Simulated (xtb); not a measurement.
# Geometry relaxation, with input and output: CH4OSSi (part 1 of 3)

- system: CH4OSSi, SMILES O=CS[SiH3]
- method: GFN1-xTB (xtb 6.7.1)

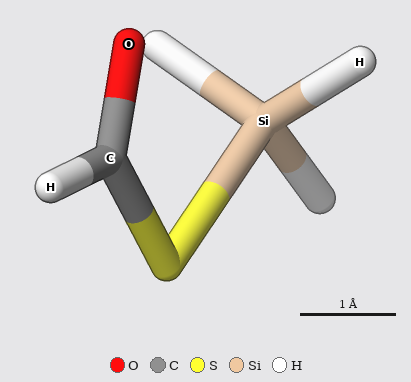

Figure 1. The input geometry (stick view, seen at a tilt). Bond lengths as drawn: C–H 1.07 Å, C–O 1.23 Å, C–S 1.64 Å, H–Si 1.40 to 1.48 Å and S–Si 2.24 Å.

The input (struc.tmol):
```
$coord
      2.106383224814     -1.524460961997      1.453936383026  o
      2.870078243559      0.424791535555      0.435392899114  c
      0.929367308091      2.209751243831     -1.194212424457  s
     -2.421551747879     -0.228467888467     -0.344704942393  si
      4.842952317668      0.900152142204      0.495297217264  h
     -2.800404041344     -0.080332257558      2.387536677636  h
     -1.813759134416     -2.663153232913     -1.588503780360  h
     -4.358067491351      1.042467416650     -1.633970590919  h
$end
```

File detailed.inp:
```
$opt
   hessian=lindh-d2
$end
```

Hardware: 1 thread of Intel Xeon @ 2.50GHz (Skylake/Cascade Lake), 189 GiB of memory available, shared host.

Run as:
```bash
xtb struc.tmol -o normal --gfn1 --input detailed.inp | tee struc.out
```

Log:
```
* xtb version 6.7.1
   ID    Z sym.   atoms
    1    8 o      1
    2    6 c      2
    3   16 s      3
    4   14 si     4
    5    1 h      5-8

           -------------------------------------------------
          |                Calculation Setup                |
           -------------------------------------------------

          program call               : xtb struc.tmol -o normal --gfn1 --input detailed.inp
          coordinate file            : struc.tmol
          omp threads                :                     1

########################################################################
[WARNING] Please study the warnings concerning your input carefully
-1- prog_main_parseArguments: The use of '--gfn1' is discouraged, please use '--gfn 1' next time
########################################################################

           -------------------------------------------------
          |                 G F N 1 - x T B                 |
           -------------------------------------------------

      * Hamiltonian:
        H0-scaling (s, p, d)           1.850000    2.250000    2.000000
        zeta-weighting                 0.000000
      * Dispersion:
        s8                             2.400000
        a1                             0.630000
        a2                             5.000000
        s9                             0.000000
      * Repulsion:
        kExp                           1.500000
        rExp                           1.000000
      * Coulomb:
        alpha                          2.000000
        third order                    atomic
        anisotropic                    false
      * Halogen bond correction:
        rad-scale                      1.300000
        damping                        0.440000

          ...................................................
          :                      SETUP                      :
          :.................................................:
          :  # basis functions                  36          :
          :  # atomic orbitals                  34          :
          :  # shells                           18          :
          :  # electrons                        24          :
          :  # halogen bonds                     0          :
          :  max. iterations                   250          :
          :  Hamiltonian                  GFN1-xTB          :
          :  restarted?                      false          :
          :  GBSA solvation                  false          :
          :  PC potential                    false          :
          :  electronic temp.          300.0000000     K    :
          :  accuracy                    1.0000000          :
          :  -> integral cutoff          0.2500000E+02      :
          :  -> integral neglect         0.1000000E-07      :
          :  -> SCF convergence          0.1000000E-05 Eh   :
          :  -> wf. convergence          0.2000000E-04 e    :
          :  Broyden damping             0.4000000          :
          :  net charge                          0          :
          :  unpaired electrons                  0          :
          ...................................................

 iter      E             dE          RMSdq      gap      omega  full diag
   1    -14.5545150 -0.145545E+02  0.642E+00    5.37       0.0  T
   2    -14.6547550 -0.100240E+00  0.369E+00    4.07       1.0  T
   3    -14.6593435 -0.458849E-02  0.172E+00    4.46       1.0  T
   4    -14.6613282 -0.198469E-02  0.319E-01    4.23       1.0  T
   5    -14.6615683 -0.240090E-03  0.133E-01    4.33       1.0  T
   6    -14.6616946 -0.126273E-03  0.400E-02    4.30       1.0  T
   7    -14.6617061 -0.115268E-04  0.950E-03    4.29       3.7  T
   8    -14.6617068 -0.694320E-06  0.669E-04    4.29      52.8  T
   9    -14.6617068 -0.113456E-08  0.522E-04    4.29      67.7  T
  10    -14.6617068 -0.171451E-08  0.958E-05    4.29     369.0  T
  11    -14.6617068 -0.423785E-10  0.325E-05    4.29    1088.8  T

   *** convergence criteria satisfied after 11 iterations ***

         #    Occupation            Energy/Eh            Energy/eV
      -------------------------------------------------------------
         1        2.0000           -0.8952491             -24.3610
       ...           ...                  ...                  ...
         6        2.0000           -0.5862699             -15.9532
         7        2.0000           -0.5722962             -15.5730
         8        2.0000           -0.4780986             -13.0097
         9        2.0000           -0.4742496             -12.9050
        10        2.0000           -0.4611912             -12.5497
        11        2.0000           -0.4569707             -12.4348
        12        2.0000           -0.4542891             -12.3618 (HOMO)
        13                         -0.2965392              -8.0692 (LUMO)
        14                         -0.2199161              -5.9842
        15                         -0.1889525              -5.1417
        16                         -0.1686809              -4.5900
        17                         -0.1525130              -4.1501
       ...                                ...                  ...
        34                          1.6536783              44.9989
      -------------------------------------------------------------
                  HL-Gap            0.1577499 Eh            4.2926 eV
             Fermi-level           -0.3754142 Eh          -10.2155 eV

 SCC (total)                   0 d,  0 h,  0 min,  0.040 sec
 SCC setup                      ...        0 min,  0.000 sec (  0.519%)
 Dispersion                     ...        0 min,  0.000 sec (  0.167%)
 classical contributions        ...        0 min,  0.000 sec (  0.065%)
 integral evaluation            ...        0 min,  0.011 sec ( 27.478%)
 iterations                     ...        0 min,  0.010 sec ( 25.259%)
 molecular gradient             ...        0 min,  0.017 sec ( 43.500%)
 printout                       ...        0 min,  0.001 sec (  2.885%)

         :::::::::::::::::::::::::::::::::::::::::::::::::::::
         ::                     SUMMARY                     ::
         :::::::::::::::::::::::::::::::::::::::::::::::::::::
         :: total energy             -14.552075868239 Eh    ::
         :: gradient norm              0.099068835995 Eh/a0 ::
         :: HOMO-LUMO gap              4.292593534764 eV    ::
         ::.................................................::
         :: SCC energy               -14.661706807135 Eh    ::
         :: -> electrostatic           0.053444213456 Eh    ::
         :: repulsion energy           0.112446441999 Eh    ::
         :: dispersion energy         -0.002815503102 Eh    ::
         :: halogen bond corr.         0.000000000000 Eh    ::
         :: add. restraining           0.000000000000 Eh    ::
         :: total charge              -0.000000000000 e     ::
         :::::::::::::::::::::::::::::::::::::::::::::::::::::

      -----------------------------------------------------------
     |                   =====================                   |
     |                        A N C O P T                        |
     |                   =====================                   |
     |               Approximate Normal Coordinate               |
     |                Rational Function Optimizer                |
      -----------------------------------------------------------
      -----------------------------------------------------------
     |                   =====================                   |
     |                        A N C O P T                        |
     |                   =====================                   |
     |               Approximate Normal Coordinate               |
     |                Rational Function Optimizer                |
      -----------------------------------------------------------

          ...................................................
          :                      SETUP                      :
          :.................................................:
          :   optimization level            normal          :
          :   max. optcycles                   200          :
          :   ANC micro-cycles                  20          :
          :   degrees of freedom                18          :
          :.................................................:
          :   RF solver                   davidson          :
          :   write xtbopt.log                true          :
          :   linear?                        false          :
          :   energy convergence         0.5000000E-05 Eh   :
          :   grad. convergence          0.1000000E-02 Eh/α :
          :   maxmium RF displ.          1.0000000          :
          :   Hlow (freq-cutoff)         0.1000000E-01      :
          :   Hmax (freq-cutoff)         5.0000000          :
          :   S6 in model hess.         20.0000000          :
          ...................................................

generating ANC from exact Hessian ...
Using Lindh-Hessian
 Shifting diagonal of input Hessian by    9.3572806031571188E-003
 Lowest  eigenvalues of input Hessian
    0.000000    0.000000    0.000000    0.000000    0.000000    0.000000
    0.010000    0.012485    0.012984    0.018060    0.024726    0.038751
    0.041136    0.066098    0.107225    0.241845    0.258821    0.322790
 Highest eigenvalues
    0.341982    0.629395    0.653116    0.713096    1.658110    2.205348

........................................................................
.............................. CYCLE    1 ..............................
........................................................................

 iter      E             dE          RMSdq      gap      omega  full diag
   1    -14.6617068 -0.146617E+02  0.439E-06    4.29       0.0  T
   2    -14.6617068 -0.133227E-12  0.155E-06    4.29   22812.7  T
   3    -14.6617068 -0.142109E-13  0.242E-07    4.29  100000.0  T
     SCC iter.                  ...        0 min,  0.003 sec
     gradient                   ...        0 min,  0.009 sec
 * total energy  :   -14.5520759 Eh     change       -0.7000622E-11 Eh
   gradient norm :     0.0990686 Eh/α   predicted     0.0000000E+00 (-100.00%)
   displ. norm   :     0.4802330 α      lambda       -0.2331027E-01
   maximum displ.:     0.3671051 α      in ANC's #5, #9, #4, ...

........................................................................
.............................. CYCLE    2 ..............................
........................................................................

 iter      E             dE          RMSdq      gap      omega  full diag
   1    -14.6673497 -0.146673E+02  0.598E-01    4.31       0.0  T
   2    -14.6703463 -0.299660E-02  0.204E-01    3.94       1.0  T
   3    -14.6704663 -0.119986E-03  0.970E-02    3.95       1.0  T
   4    -14.6704709 -0.460601E-05  0.255E-02    3.92       1.4  T
   5    -14.6704716 -0.712509E-06  0.352E-03    3.92      10.0  T
   6    -14.6704717 -0.433670E-07  0.148E-03    3.92      23.9  T
   7    -14.6704717 -0.355421E-08  0.440E-04    3.92      80.3  T
   8    -14.6704717 -0.118803E-08  0.132E-04    3.92     267.5  T
   9    -14.6704717 -0.717169E-10  0.633E-05    3.92     558.7  T
     SCC iter.                  ...        0 min,  0.005 sec
     gradient                   ...        0 min,  0.009 sec
 * total energy  :   -14.5659800 Eh     change       -0.1390413E-01 Eh
   gradient norm :     0.0468756 Eh/α   predicted    -0.1434309E-01 (   3.16%)
   displ. norm   :     0.4608131 α      lambda       -0.7999951E-02
   maximum displ.:     0.3205677 α      in ANC's #4, #5, #2, ...

........................................................................
.............................. CYCLE    3 ..............................
........................................................................
```

Time and hardware: the xtb run behind this (8 atoms in its input) took 0.33 s on one thread of Intel Xeon at 2.5 GHz (Skylake/Cascade Lake). The machine was shared, so the time is rough.
